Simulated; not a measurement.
## Run report: YHg$_{2}$, single-point calculation

YHg$_{2}$ (slab, 12 atoms in the cell), computed with DFT, PBE, plane waves, PAW, no spin polarisation.

Figures and captions count atoms from 1; the log counts them from 0 in places.

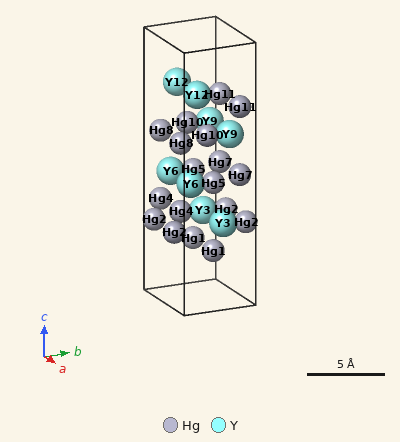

**Figure 1.** The structure (spheres-only view of the 2 × 1 repeat of the cell, with the vacuum cut short, seen slightly off an axis; atoms are numbered from 1 in the order of the input).

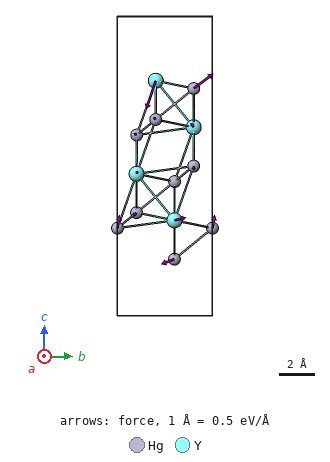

**Figure 2.** Forces on the atoms as pink arrows (ball-and-stick view of the cell of the calculation, with the vacuum cut short, along the a axis); the smallest are left out. The largest act on Y12 (0.88 eV/Å); Hg11 (0.72 eV/Å); Hg1 (0.42 eV/Å); Hg2 (0.39 eV/Å), among others. Atoms are counted from 1 in the order of the input and aren't labelled in the picture. The geometry is not a stationary point of this energy.

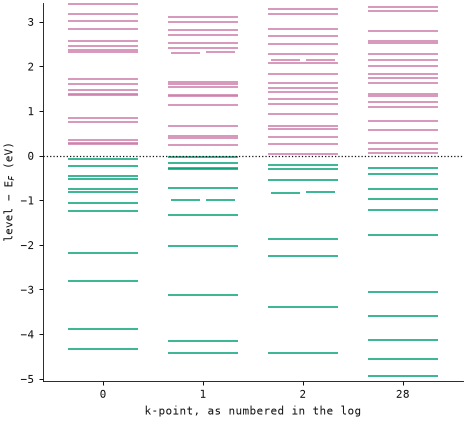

**Figure 3.** Kohn–Sham levels near the Fermi level (dotted) at the few k-points that the log prints; levels within 0.02 eV of each other stand side by side. The system is metallic on the full mesh.

The input and output of the run follow.

**Input file**
```yaml
crystal:
  lattice:
    - [4.9309384896, 0.0, 0.0]
    - [-2.4654692448, 5.5081664855, 0.0]
    - [0.0, 0.0, 25.3394935065]
  atoms:
    - { symbol: Hg, position: [0.3000870058, 0.6001740116, 0.2959806595] }
    - { symbol: Hg, position: [0.5004350291, 0.0008700582, 0.3669439084] }
    - { symbol: "Y", position: [0.8005220349, 0.6010440698, 0.3846847206] }
    - { symbol: Hg, position: [0.1006090407, 0.2012180814, 0.4024255328] }
    - { symbol: Hg, position: [0.300957064, 0.601914128, 0.4733887817] }
    - { symbol: "Y", position: [0.6010440698, 0.2020881396, 0.4911295939] }
    - { symbol: Hg, position: [0.9011310756, 0.8022621513, 0.5088704061] }
    - { symbol: Hg, position: [0.1014790989, 0.2029581978, 0.579833655] }
    - { symbol: "Y", position: [0.4015661047, 0.8031322094, 0.5975744672] }
    - { symbol: Hg, position: [0.7016531105, 0.4033062211, 0.6153152794] }
    - { symbol: Hg, position: [0.9020011338, 0.8040022676, 0.6862785283] }
    - { symbol: "Y", position: [0.2020881396, 0.4041762792, 0.7040193405] }
basis:
  ecutwfc: 420
kpoints:
  mp_grid: { grid: [8, 7, 1] }
hamiltonian:
  xc: pbe
scf:
  occupations: { method: gaussian, width: 0.1 }
output:
  forces: true
  eigenvalues: true
efield:
  axis: 3
  dipole_correction: true
  ramp_width: 0.04
```

Launch command:
```bash
dft run input.yaml --threads 4 --pin off --max-ram 10240MiB --backend cpu --events-out ev --progress --plain --runs-dir out
```

**Output**
```
Warning: crystal.symmetry: narrowed to the stabiliser of the k-point mesh — unitary ops 2 → 1; excluded 1 operation that carries a point of the 8×7×1 mesh (shift [0, 0, 0]) off the mesh (the run samples exactly the mesh kpoints.mp_grid names, as under crystal.symmetry.detect: false, and its converged state has the mesh's symmetry, not the crystal's; ε∞, the Born charges and the force constants of a linear response (`dielectric:` by the response, `phonons.method: dfpt`) are averaged over those of the crystal's operations that the state keeps within a tolerance, where `mesh_tensors`, `unaveraged_element` or `gamma_mean_max_change_ev_ang2` stands beside them; a row that `dielectric.field_direction` solves alone is averaged likewise, with nothing beside; a Γ-centred mesh of equal divisions is mapped onto itself by every operation and keeps the whole group, as does a half-shifted one under kpoints.further_shifts: images)
Engine: dft, aarch64-unknown-linux-gnu
Pseudopotentials: kind: paw
Pseudopotential: Hg, paw, valence charge 20, recommended cutoff 420 eV (normal), Hg.paw
Pseudopotential: Y, paw, valence charge 11, recommended cutoff 420 eV (normal), Y.paw
Functional definition: PBE
  parameter kappa = 0.804
  parameter beta = 0.06672455060314922
  exchange = pbe_x(kappa = kappa, mu = beta*pi^2/3)
  correlation = pbe_c(beta = beta)
Crystal: 12 atoms, lattice volume = 688.232 Å³
Basis set: ecut = 420 eV, 13479 PW (Γ), exchange–correlation on 72×90×360 points (8 copies of the dense FFT grid, shifted against one another)
Bands: 123, of which v1, the nominal top of the filled ones, is band 102 counted from 1 (101 counted from 0)
Symmetry: 1 space group operations
k-points: 29 of 56 (time reversal used)
Non-local potential: Hg, projectors of the file, l = 0: 3, l = 1: 2, l = 2: 2, l = 3: 1
Non-local potential: Y, projectors of the file, l = 0: 3, l = 1: 2, l = 2: 2, l = 3: 1
PAW form: soft (Blöchl's): semilocal exchange-correlation on the pseudo side does not see the compensation charge
PAW one-centre angular grid: Hg, 590 points (default); XC on 64 Gauss nodes
PAW one-centre angular grid: Y, 590 points (default); XC on 64 Gauss nodes
Initial density: superposition of atomic densities (neutral atoms: chi_scale 0, normalization atom), corrected by the library's trained network
Initial wavefunctions: pseudopotential atomic-orbital guess
Functional: x = pbe(κ = 0.804, μ = 0.2195149727645171), c = pbe(β = 0.06672455060314922)
SCF iter   1: F=—  HF=-125903.912731 eV  |F-HF|=—  |Δ(HF+E_count)|=         —  Δρ=2.82e-3  dr2=1.13e0  ethr=1.77e-3  p=0.136 e·Å  D=3.57e-2 V/Å  ΔV_dip=-0.90 eV  dr2_dipole=4.18e-1  V_vac-E_F(+/−)=3.11/4.02 eV  ⟨swp⟩=8.2  Hψ=14425  notcnv=0
efield: sawtooth ramp at fractional position 0.9800 (placed from the atoms, in the widest stretch of the axis that holds none; the zero of the levels goes with the place), width 0.0400; the density the first Hamiltonian is built on has a dipole p = 0.136 e·Å; the dipole correction subtracts the counter field D = 3.57e-2 V/Å, which shifts the + side's vacuum level by -0.90 eV against the − side's; the planar-averaged density in the ramp window peaks in size at 3.1e-5 e/Å³
preconditioner: auto → LDOS  [metal: Δε(μ)=0.012 eV  Ē_g=8.008 eV  σ=0.100 eV  W_gap=0.07  n_scr=126 (ndim 8)  ℏωp=14.7 eV  f_vac=0.506  D(μ)=10.09/eV (n_scr^D=58)  β→1.0]
SCF iter   2: F=—  HF=-125903.874160 eV  |F-HF|=—  |Δ(HF+E_count)|=   3.86e-2  Δρ=1.36e-3  dr2=3.79e-2  ethr=5.55e-4  p=0.130 e·Å  D=3.43e-2 V/Å  ΔV_dip=-0.87 eV  dr2_dipole=8.72e-3  V_vac-E_F(+/−)=2.97/3.84 eV  ⟨swp⟩=1.0  Hψ=4118  notcnv=0  defer=60
SCF iter   3: F=—  HF=-125903.873432 eV  |F-HF|=—  |Δ(HF+E_count)|=   7.29e-4  Δρ=6.46e-4  dr2=1.15e-2  ethr=1.86e-5  p=0.131 e·Å  D=3.45e-2 V/Å  ΔV_dip=-0.87 eV  dr2_dipole=8.28e-4  V_vac-E_F(+/−)=2.96/3.83 eV  ⟨swp⟩=2.0  Hψ=5050  notcnv=0  defer=60
SCF iter   4: F=—  HF=-125903.872572 eV  |F-HF|=—  |Δ(HF+E_count)|=   8.59e-4  Δρ=2.54e-4  dr2=1.04e-3  ethr=5.62e-6  p=0.133 e·Å  D=3.49e-2 V/Å  ΔV_dip=-0.88 eV  dr2_dipole=2.33e-4  V_vac-E_F(+/−)=2.94/3.83 eV  ⟨swp⟩=2.1  Hψ=4739  notcnv=0  defer=60
SCF iter   5: F=—  HF=-125903.872491 eV  |F-HF|=—  |Δ(HF+E_count)|=   8.13e-5  Δρ=1.10e-4  dr2=1.30e-4  ethr=5.08e-7  p=0.132 e·Å  D=3.48e-2 V/Å  ΔV_dip=-0.88 eV  dr2_dipole=2.12e-6  V_vac-E_F(+/−)=2.94/3.82 eV  ⟨swp⟩=2.0  Hψ=5377  notcnv=0  defer=60
SCF iter   6: F=—  HF=-125903.872481 eV  |F-HF|=—  |Δ(HF+E_count)|=   1.04e-5  Δρ=3.98e-5  dr2=1.70e-5  ethr=6.39e-8  p=0.132 e·Å  D=3.48e-2 V/Å  ΔV_dip=-0.88 eV  dr2_dipole=2.57e-8  V_vac-E_F(+/−)=2.94/3.82 eV  ⟨swp⟩=2.0  Hψ=5363  notcnv=0  defer=60
SCF iter   7: F=—  HF=-125903.872484 eV  |F-HF|=—  |Δ(HF+E_count)|=   3.39e-6  Δρ=1.37e-5  dr2=2.50e-6  ethr=8.35e-9  p=0.132 e·Å  D=3.48e-2 V/Å  ΔV_dip=-0.88 eV  dr2_dipole=1.62e-9  V_vac-E_F(+/−)=2.94/3.82 eV  ⟨swp⟩=2.0  Hψ=5531  notcnv=0  defer=50
SCF iter   8: F=—  HF=-125903.872484 eV  |F-HF|=—  |Δ(HF+E_count)|=   1.15e-7  Δρ=5.22e-6  dr2=3.35e-7  ethr=1.22e-9  p=0.132 e·Å  D=3.48e-2 V/Å  ΔV_dip=-0.88 eV  dr2_dipole=7.99e-9  V_vac-E_F(+/−)=2.94/3.82 eV  ⟨swp⟩=2.0  Hψ=4822  notcnv=0  defer=49
SCF iter   9: F=-125903.872484 eV  HF=-125903.872484 eV  |F-HF|=5.22e-8  |Δ(HF+E_count)|=   1.35e-7  Δρ=2.25e-6  dr2=8.21e-8  ethr=4.90e-11  p=0.132 e·Å  D=3.48e-2 V/Å  ΔV_dip=-0.88 eV  dr2_dipole=1.57e-9  V_vac-E_F(+/−)=2.94/3.82 eV  ⟨swp⟩=13.6  Hψ=15724  notcnv=0
SCF 1 converged in 9 iterations: F = -125903.872484 eV  dr2 = 8.21e-8
  greatest PAW one-centre occupation: 1.000 electrons in one spin orbital (limit 2), on the Hg atom at site 6 (counted from 0), in its partial waves of l = 0
SCF converged after 9 iterations
Free energy (F): -125903.872484 eV
Harris-Foulkes:  -125903.872484 eV  (|F-HF|=5.22e-8)
Internal energy: -125903.819100 eV  (E = F + TS)
E sigma→0 (E₀):  -125903.845792 eV
Entropy (-TS):   -0.053384 eV (-4.449 meV/atom)
Fermi energy:    4.241530 eV
Dipole field:    D = 0.034857 V/Å  (p = 0.132577 e·Å, saw-weighted, corrected)
Work function:   Φ+ = 2.9403 eV   Φ− = 3.8237 eV
Levels:          The Fermi level and band energies are counted from a zero that moves with the ramp; work functions are not
--- Per-component energies (eV) ---
  E_band       = -5618.347164
  E_kinetic    = 6041.616965
  E_local      = -212740.612253  (includes V_loc(G=0)·N_el)
  E_nonlocal   = 762.342447
  E_hartree    = 103474.392255
  E_xc         = -2459.232154
  E_vxc        = -2898.055787  (∫ρ·V_xc dr)
  E_paw        = -90847.553103  (= ΣΔE_a)
  E_vpaw       = -3731.934455  (= ΣTr[D̂ρ^β])
  E_aug_tail   = 0.007442  (compensation charges beyond the density's cutoff)
  E_efield     = 0.002311  (sawtooth field / dipole correction)
  E_vefield    = -0.465475  (∫n·V_field dr)
  E_ewald      = 69865.216989
  E_smearing   = -0.053384  (= −TS)
  E_closure    = -0.000000  (closes the sum)
  Σ components = -125903.872484   (vs F -125903.872484, Δ=0.00e0)
--- Forces (eV/Å), atoms counted from 1 ---
  atom   1  Hg     0.00339699    -0.39372922    -0.15076041
  atom   2  Hg    -0.00705708     0.06244686     0.38799344
  atom   3  Y      0.00449735     0.34320171     0.08612366
  atom   4  Hg     0.00188047    -0.11649916    -0.11802764
  atom   5  Hg    -0.00222438     0.03073160    -0.05072525
  atom   6  Y     -0.00375589     0.02769368     0.09851116
  atom   7  Hg     0.00269723     0.00275114    -0.13081677
  atom   8  Hg    -0.00146447    -0.09233209     0.05565266
  atom   9  Y     -0.00050297    -0.08823316     0.13418749
  atom  10  Hg     0.00271335    -0.06946019     0.08545199
  atom  11  Hg    -0.00318197     0.57395579     0.43640754
  atom  12  Y      0.00300231    -0.28051365    -0.83409160
  max |Σ_I F_I| component: 9.37e-5 eV/Å
--- Band table (eV; the first three rows and the last of 29) ---
  k-point 0: bands = ["-111.1792", "-111.1641", "-111.1540", "-111.1305", "-111.1263", "-111.0644", "-110.8975", "-110.8183", "-59.6353", "-59.6253", "-59.6057", "-59.6001", "-59.5780", "-59.5767", "-59.5761", "-59.5676", "-59.5646", "-59.5599", "-59.5504", "-59.5449", "-59.5363", "-59.5312", "-59.5278", "-59.5208", "-59.4696", "-59.4658", "-59.3793", "-59.3451", "-59.2999", "-59.2464", "-59.2395", "-59.2157", "-40.0062", "-39.4763", "-39.1488", "-39.1200", "-20.0131", "-19.9422", "-19.8662", "-19.5026", "-19.4283", "-19.4114", "-19.1633", "-19.1469", "-19.1336", "-19.1249", "-19.1036", "-18.9723", "-4.4097", "-4.0704", "-3.9254", "-3.9093", "-3.8016", "-3.6853", "-3.6596", "-3.5996", "-3.5351", "-3.5155", "-3.5131", "-3.5009", "-3.4192", "-3.3811", "-3.3638", "-3.2441", "-3.2059", "-3.1399", "-3.0563", "-2.9820", "-2.9220", "-2.8931", "-2.8751", "-2.8026", "-2.7646", "-2.7580", "-2.6587", "-2.6539", "-2.6280", "-2.6247", "-2.5850", "-2.5826", "-2.5121", "-2.5103", "-2.4521", "-2.4234", "-2.4049", "-2.3611", "-2.3606", "-2.2350", "-2.2217", "-2.0414", "-1.3968", "-0.0936", "0.3580", "1.4390", "2.0671", "2.9931", "3.1727", "3.4326", "3.4945", "3.7255", "3.7755", "4.0075", "4.1676", "4.4903", "4.5121", "4.5894", "5.0005", "5.0854", "5.5953", "5.6298", "5.7200", "5.8519", "5.9676", "6.5697", "6.6062", "6.6861", "6.8168", "7.0756", "7.2589", "7.4168", "7.6464", "7.7491", "7.8767"]
  k-point 1: bands = ["-111.1792", "-111.1641", "-111.1540", "-111.1305", "-111.1263", "-111.0644", "-110.8975", "-110.8183", "-59.6353", "-59.6253", "-59.6057", "-59.6001", "-59.5780", "-59.5767", "-59.5762", "-59.5676", "-59.5646", "-59.5598", "-59.5505", "-59.5449", "-59.5363", "-59.5312", "-59.5278", "-59.5208", "-59.4696", "-59.4658", "-59.3793", "-59.3451", "-59.2999", "-59.2464", "-59.2395", "-59.2157", "-40.0062", "-39.4763", "-39.1488", "-39.1200", "-20.0132", "-19.9422", "-19.8666", "-19.5027", "-19.4282", "-19.4122", "-19.1636", "-19.1489", "-19.1337", "-19.1236", "-19.1032", "-18.9723", "-4.3430", "-4.0550", "-3.9339", "-3.9114", "-3.8070", "-3.6739", "-3.6650", "-3.6117", "-3.5334", "-3.5053", "-3.5023", "-3.4678", "-3.4218", "-3.4081", "-3.3383", "-3.2560", "-3.1993", "-3.1268", "-3.0696", "-2.9629", "-2.9392", "-2.8963", "-2.8790", "-2.8237", "-2.7677", "-2.7476", "-2.6661", "-2.6642", "-2.6222", "-2.6208", "-2.5929", "-2.5690", "-2.5028", "-2.4871", "-2.4356", "-2.4340", "-2.4219", "-2.3609", "-2.3389", "-2.2422", "-2.2125", "-2.0616", "-1.2832", "-0.1807", "0.0882", "1.1091", "2.2058", "2.9131", "3.2385", "3.2459", "3.5239", "3.9355", "3.9591", "4.0686", "4.1995", "4.4768", "4.6262", "4.6727", "4.9130", "5.3789", "5.5692", "5.5907", "5.7796", "5.8541", "5.8916", "6.5395", "6.5506", "6.6593", "6.7533", "6.9518", "7.0637", "7.2277", "7.3480", "7.7058", "7.7150"]
  k-point 2: bands = ["-111.1792", "-111.1641", "-111.1540", "-111.1305", "-111.1263", "-111.0644", "-110.8975", "-110.8183", "-59.6353", "-59.6253", "-59.6057", "-59.6001", "-59.5781", "-59.5767", "-59.5762", "-59.5676", "-59.5647", "-59.5596", "-59.5505", "-59.5448", "-59.5363", "-59.5312", "-59.5278", "-59.5208", "-59.4696", "-59.4658", "-59.3793", "-59.3451", "-59.3000", "-59.2464", "-59.2395", "-59.2157", "-40.0061", "-39.4762", "-39.1487", "-39.1201", "-20.0133", "-19.9421", "-19.8674", "-19.5030", "-19.4281", "-19.4141", "-19.1644", "-19.1527", "-19.1340", "-19.1214", "-19.1023", "-18.9724", "-4.1964", "-4.0400", "-3.9538", "-3.8982", "-3.8152", "-3.6788", "-3.6679", "-3.6159", "-3.5570", "-3.5092", "-3.4975", "-3.4239", "-3.4059", "-3.3352", "-3.3127", "-3.2818", "-3.1828", "-3.1014", "-3.0888", "-3.0012", "-2.9117", "-2.9015", "-2.8918", "-2.8249", "-2.7767", "-2.7235", "-2.6885", "-2.6476", "-2.6163", "-2.6126", "-2.6078", "-2.5607", "-2.5248", "-2.4855", "-2.4598", "-2.4172", "-2.4054", "-2.3616", "-2.2711", "-2.2603", "-2.1143", "-2.0363", "-1.0117", "-0.8423", "-0.1900", "0.8387", "1.9800", "2.3672", "3.3995", "3.4161", "3.6911", "3.9295", "4.0315", "4.2674", "4.5076", "4.6666", "4.8263", "4.9047", "5.1808", "5.3993", "5.5144", "5.6638", "5.7628", "5.8738", "6.0631", "6.3188", "6.3777", "6.3873", "6.5256", "6.7328", "6.9307", "7.0883", "7.4166", "7.5274", "7.7332"]
  k-point 28: bands = ["-111.1790", "-111.1643", "-111.1539", "-111.1306", "-111.1262", "-111.0644", "-110.8975", "-110.8183", "-59.6347", "-59.6236", "-59.5962", "-59.5927", "-59.5874", "-59.5766", "-59.5753", "-59.5745", "-59.5645", "-59.5603", "-59.5514", "-59.5470", "-59.5373", "-59.5280", "-59.5269", "-59.5194", "-59.4745", "-59.4660", "-59.3793", "-59.3451", "-59.2999", "-59.2464", "-59.2395", "-59.2157", "-40.0060", "-39.4760", "-39.1485", "-39.1198", "-20.0122", "-19.9508", "-19.8663", "-19.5012", "-19.4396", "-19.4119", "-19.1621", "-19.1514", "-19.1444", "-19.1221", "-19.1126", "-18.9719", "-4.1074", "-4.0589", "-3.9512", "-3.9158", "-3.7946", "-3.7578", "-3.7329", "-3.7188", "-3.6630", "-3.6066", "-3.5943", "-3.5567", "-3.4077", "-3.3430", "-3.2755", "-3.1486", "-3.0972", "-3.0796", "-2.9778", "-2.9384", "-2.8989", "-2.8620", "-2.8172", "-2.7875", "-2.7528", "-2.6956", "-2.6664", "-2.6337", "-2.5840", "-2.5265", "-2.4625", "-2.4285", "-2.3828", "-2.3629", "-2.3334", "-2.3070", "-2.2076", "-2.1059", "-2.0490", "-2.0075", "-1.5644", "-1.2529", "-0.9424", "-0.6876", "-0.3175", "0.0984", "0.6456", "1.1834", "2.4606", "3.0198", "3.2659", "3.4854", "3.8169", "3.9727", "4.2930", "4.3846", "4.5274", "4.8118", "5.0156", "5.3399", "5.4461", "5.5695", "5.6192", "5.8708", "5.9784", "6.0617", "6.2460", "6.3906", "6.5278", "6.7524", "6.7992", "7.0218", "7.4800", "7.5654", "7.7425"]
```

**Key numbers**

| quantity | value |
| --- | --- |
| outcome | converged |
| electrons treated | 204 |
| free energy | −125903.8725 eV |
| Fermi energy | 4.242 eV |
| gap on the k-point mesh | none (metallic) |
| largest force (length of the vector) | 0.880 eV/Å |
| hardware | 4 threads of Arm Neoverse V2, 24 GiB of memory available, shared host |
| wall time | 65 s (CPU time 4.3 min) |
| peak memory | 2.9 GiB |

**Notes**

The program warns: the k-point mesh lowers the symmetry that the run can use. Spin–orbit coupling is left out, which matters for Hg.
